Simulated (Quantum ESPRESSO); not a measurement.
# Band gap under strain: 1T-HfO₂ monolayer

Runs of 1T-HfO₂ monolayer, by PBE in Quantum ESPRESSO; each point is a run of its own. Spin–orbit coupling is left out.

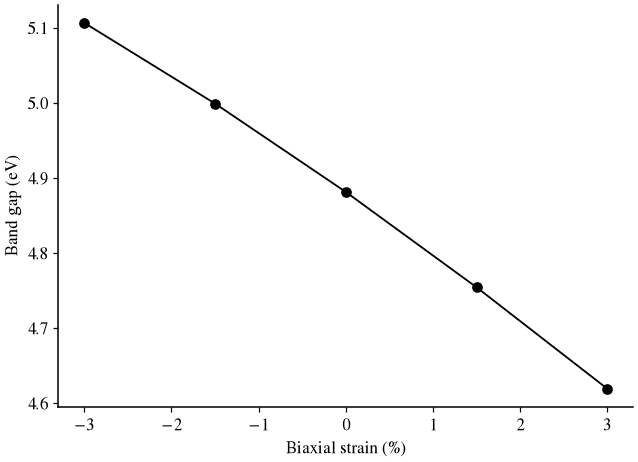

The gap is 4.88 eV in the starting cell, from which the strain counts, 5.11 eV at −3 % and 4.62 eV at +3 %. The gaps are taken between the mesh's k-points, so a finer mesh can make them a little smaller.

Unless a measurement is named, the values are calculated.

Run time: 7.9 min on 2 MPI ranks of Arm Neoverse N1, shared host (Quantum ESPRESSO, whole script of 5 runs, PBE, HfO2, k-mesh 12×12×1, cutoff 40 Ry).

[This study's Quantum ESPRESSO runs used version 7.5.]
